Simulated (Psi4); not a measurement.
# One shape, several levels: SbHF (SMILES [F][SbH])

Aim: a comparison of 3 runs (U-wB97/STO-3G, UMP3/def2-SV(P)) of SbHF. 

The results are computed with Psi4 1.11.

3 further runs of the same task are left out: 3 set aside as unsound or not needed.

### Step 1. The system as given

SbHF: 3 atoms, total charge 0, spin state doublet. SMILES: `[F][SbH]`. Geometry: relaxed at PBE0-D4/def2-TZVP.

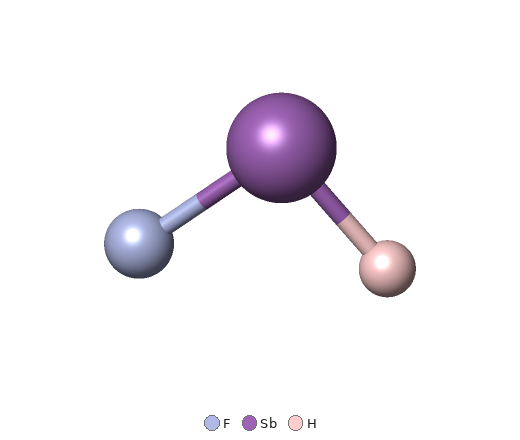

The structure, seen from a chosen angle (fluorine light blue, antimony purple, hydrogen pink).

### Step 2. The energy at U-wB97/STO-3G (run 1)

File fhsb.inp:

```
memory 1600 mb

molecule {
  0 2
  F
  Sb 1 1.920444
  H 2 1.720132 1 93.1485
}

set {
  basis     STO-3G
  reference uks
  scf_type  pk
}

e_tot = energy("wb97")
```

The run is started by

```console
$ psi4 -i fhsb.inp -o fhsb.out -n 1
```

fhsb.out:

```text
[...]
  Running in cs symmetry.
[...]
  Nuclear repulsion =  143.965523274292224
[...]
  Multiplicity = 2
[...]
  Nalpha       = 31
  Nbeta        = 30
[...]
    Number of basis functions: 33
[...]
   @UKS iter   1: -6352.56699960161041   -2.34716e+00   1.81149e-02 DIIS/ADIIS
[...]
   @UKS iter  10: -6352.75025581586306   -5.03042e-09   3.63393e-07 DIIS
[...]
   @S^2 Observed:                7.523837353E-01
[...]
  @UKS Final Energy: -6352.75025581586306
   => Energetics <=
    Nuclear Repulsion Energy =            143.9655232742922237
    One-Electron Energy =               -9060.8363701495218265
    Two-Electron Energy =                2728.8030061165204643
    DFT Exchange-Correlation Energy =    -164.6824150571541736
    Empirical Dispersion Energy =           0.0000000000000000
    VV10 Nonlocal Energy =                  0.0000000000000000
    Total Energy =                      -6352.7502558158630563
[...]
 Multipole Moments:
 ------------------------------------------------------------------------------------
     Multipole            Electronic (a.u.)      Nuclear  (a.u.)        Total (a.u.)
 ------------------------------------------------------------------------------------
 L = 1.  Multiply by 2.5417464519 to convert [e a0] to [Debye]
 Dipole X            :         -1.5727705            1.8296249            0.2568544
 Dipole Y            :         -2.6906075            2.7140449            0.0234374
 Dipole Z            :          0.0000000            0.0000000            0.0000000
 Magnitude           :                                                    0.2579215
[...]
```

It took 3.3 s on 1 thread of AMD EPYC 7B13 (Zen 3), shared host; peak memory 0.23 GiB.

### Step 3. The energy at U-wB97/STO-3G (DKH2) (run 2)

File fhsb.xyz:

```xyz
3
FHSb
F     -0.826200     1.100300    -0.341200
Sb    -0.323800    -0.751300    -0.255900
H      1.139000    -0.413700     0.583800
```

File calc.py:

```python
import psi4

psi4.set_memory('1600 MB')
psi4.set_num_threads(1)
psi4.set_output_file('output.dat', False)

with open('fhsb.xyz') as f:
    atoms = ''.join(f.readlines()[2:])
molecule = psi4.geometry('0 2\n' + atoms + '')

psi4.set_options(dict(basis='STO-3G', reference='uks', scf_type='pk', relativistic='dkh', dkh_order=2))

E = psi4.energy('wb97')
print(f'wb97 energy: {E:.10f} Eh')
for k, v in sorted(psi4.core.scalar_variables().items()):
    print(f'{k:45s} {v:18.10f}')
```

The run is started by

```console
$ python calc.py
```

output.dat:

```text
[...]
  Running in cs symmetry.
[...]
  Nuclear repulsion =  143.965537325207634
[...]
  Multiplicity = 2
[...]
  Nalpha       = 31
  Nbeta        = 30
[...]
    Number of basis functions: 33
[...]
   @UKS iter   1: -6464.11137461884573   -2.39252e+00   1.83150e-02 ADIIS/DIIS
[...]
   @UKS iter  10: -6464.30207362222154   -6.02449e-09   3.66258e-07 DIIS
[...]
   @S^2 Observed:                7.522850172E-01
[...]
  @UKS Final Energy: -6464.30207362222154
   => Energetics <=
    Nuclear Repulsion Energy =            143.9655373252076345
    One-Electron Energy =               -9173.0135262848216371
    Two-Electron Energy =                2729.4464637453297655
    DFT Exchange-Correlation Energy =    -164.7005484079384985
    Empirical Dispersion Energy =           0.0000000000000000
    VV10 Nonlocal Energy =                  0.0000000000000000
    Total Energy =                      -6464.3020736222224514
[...]
 Multipole Moments:
 ------------------------------------------------------------------------------------
     Multipole            Electronic (a.u.)      Nuclear  (a.u.)        Total (a.u.)
 ------------------------------------------------------------------------------------
 L = 1.  Multiply by 2.5417464519 to convert [e a0] to [Debye]
 Dipole X            :         -0.8398043            1.0910568            0.2512525
 Dipole Y            :         -2.9939741            3.0859617            0.0919876
 Dipole Z            :          0.0000000            0.0000000            0.0000000
 Magnitude           :                                                    0.2675622
[...]
```

Standard output:

```text
wb97 energy: -6464.3020736222 Eh
CURRENT ENERGY                                  -6464.3020736222
CURRENT REFERENCE ENERGY                        -6464.3020736222
DD SOLVATION ENERGY                                 0.0000000000
DFT FUNCTIONAL TOTAL ENERGY                     -6464.3020736222
DFT TOTAL ENERGY                                -6464.3020736222
DFT VV10 ENERGY                                     0.0000000000
DFT XC ENERGY                                    -164.7005484079
GRID ELECTRONS ALPHA                               31.0000007895
GRID ELECTRONS BETA                                30.0000007114
GRID ELECTRONS TOTAL                               61.0000015010
NUCLEAR REPULSION ENERGY                          143.9655373252
ONE-ELECTRON ENERGY                             -9173.0135262848
PCM POLARIZATION ENERGY                             0.0000000000
PE ENERGY                                           0.0000000000
SCF ITERATION ENERGY                            -6464.3020736222
SCF ITERATIONS                                     10.0000000000
SCF TOTAL ENERGY                                -6464.3020736222
TWO-ELECTRON ENERGY                              2729.4464637453
XC GRID RADIAL POINTS                              75.0000000000
XC GRID SPHERICAL POINTS                          302.0000000000
XC GRID TOTAL POINTS                            62847.0000000000
```

It took 3.3 s on 1 thread of AMD EPYC 7B13 (Zen 3), shared host; peak memory 0.23 GiB.

### Step 4. Energy and forces at UMP3/def2-SV(P) (core potential) (run 3)

File fhsb.inp:

```
memory 1600 MB

molecule {
  0 2
  F     -0.826200     1.100300    -0.341200
  Sb    -0.323800    -0.751300    -0.255900
  H      1.139000    -0.413700     0.583800
  units angstrom
  no_reorient
  no_com
}

set reference uhf
set scf_type pk
set mp_type conv
set guess sapgau
set maxiter 80

gradient("mp3/def2-SV(P)")
```

The run is started by

```console
$ psi4 -n 1 fhsb.inp fhsb.out
```

fhsb.out:

```text
[...]
  Running in c1 symmetry.
[...]
  Nuclear repulsion =   65.913226771354076
[...]
  Multiplicity = 2
[...]
  Nalpha       = 17
  Nbeta        = 16
[...]
    Number of basis functions: 42
[...]
   @UHF iter   1:  -121.60922938680396   -1.21609e+02   1.45293e-01 ADIIS
[...]
   @UHF iter  24:  -339.18741788445777   -2.84217e-13   9.94409e-11 DIIS
[...]
   @S^2 Observed:                7.641791705E-01
[...]
  @UHF Final Energy:  -339.18741788445777
   => Energetics <=
    Nuclear Repulsion Energy =             65.9132267713540756
    One-Electron Energy =                -691.1421703694169310
    Two-Electron Energy =                 286.0415257136050968
    Total Energy =                       -339.1874178844577727
  UHF NO Occupations:
  HONO-2 :   15  A 1.9992837
  HONO-1 :   16  A 1.9938475
[...]
 Multipole Moments:
 ------------------------------------------------------------------------------------
     Multipole            Electronic (a.u.)      Nuclear  (a.u.)        Total (a.u.)
 ------------------------------------------------------------------------------------
 L = 1.  Multiply by 2.5417464519 to convert [e a0] to [Debye]
 Dipole X            :         26.2423063          -25.9727738            0.2695325
 Dipole Y            :         13.5683629          -14.7226673           -1.1543044
 Dipole Z            :         15.8512599          -15.8221099            0.0291499
 Magnitude           :                                                    1.1857133
[...]
	SCS-MP2 Total Energy (a.u.)        :  -339.47189372658676
	SOS-MP2 Total Energy (a.u.)        :  -339.46673562371660
[...]
	SOS-PI-MP2 Total Energy (a.u.)     :  -339.48822160365955
[...]
	MP2 Total Energy (a.u.)            :  -339.48220993232724
[...]
	SCS-MP3 Total Energy (a.u.)        :  -339.47365526574151
[...]
	MP3 Total Energy (a.u.)            :  -339.48925608894621
[...]
```

It took 4.2 s on 1 thread of AMD EPYC 7B13 (Zen 3), shared host; peak memory 0.26 GiB.

### Step 5. The series

```csv
run,level,task,core potential,energy (Eh),dipole moment (D),HOMO energy (eV),LUMO energy (eV),wall time
1,U-wB97/STO-3G,energy,none,-6352.750256,0.66,-5.65,2.74,3.3 s
2,U-wB97/STO-3G (DKH2),energy,none,-6464.302074,0.68,-5.79,2.58,3.3 s
3,UMP3/def2-SV(P) (core potential),gradient,def2,-339.489256,–,-9.01,0.46,4.2 s
```

### Step 6. What came out

| quantity | value |
| --- | --- |
| run 3: total energy | -339.48926 Eh |
| run 3: HOMO energy (Hartree–Fock orbitals) (highest over α and β) | -9.01 eV |
| run 3: LUMO energy (Hartree–Fock orbitals) (lowest over α and β) | 0.46 eV |
| run 3: correlation energy | -301.8 mEh |
| run 3: ⟨S²⟩ of the reference determinant | 0.764 |
| run 3: largest force on an atom | 0.626 eV/Å |

Some runs of one species differ in core potentials or relativity; totals across that change don't compare. In runs 1, 2 the basis is minimal, so the values are rough. In run 1 relativity is left out where basis or elements ask for it. All runs together took 11 s, the longest 4.2 s.
